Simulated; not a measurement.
# Ba on the Zr(0001) surface

Ba atoms on one face of a Zr(0001) slab of four planes, one for every nine atoms of the outermost plane. The atoms were relaxed with PBE. Deeper planes are drawn paler.

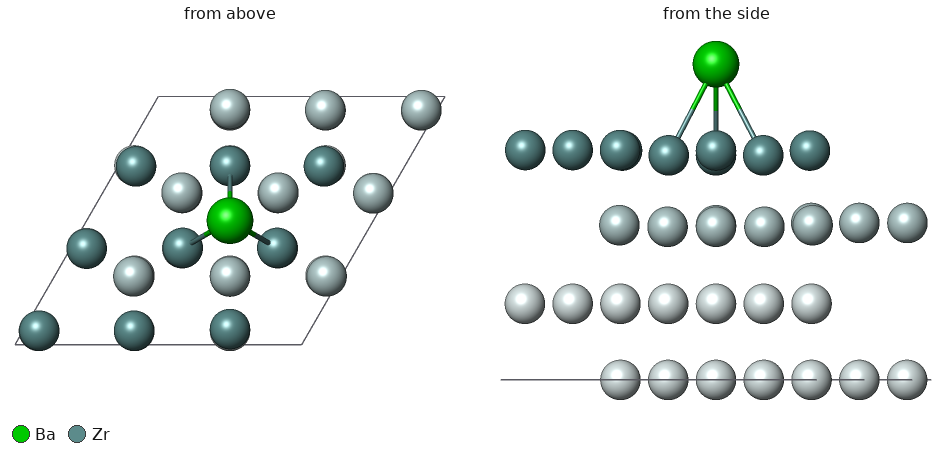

Each Ba sits in a hollow between three atoms, 2.97 Å above the outermost plane of Zr, with Ba–Zr distances of 3.59 Å. No atom of the second plane lies below it, which makes it the fcc hollow. Whether another site would be lower in energy isn't told by this run.

Measured cost: 17 min on 4 threads of Arm Neoverse V1, shared host (relaxation of atoms, PBE, BaZr36, 37 atoms, k-mesh 4×4×1, cutoff 420 eV).
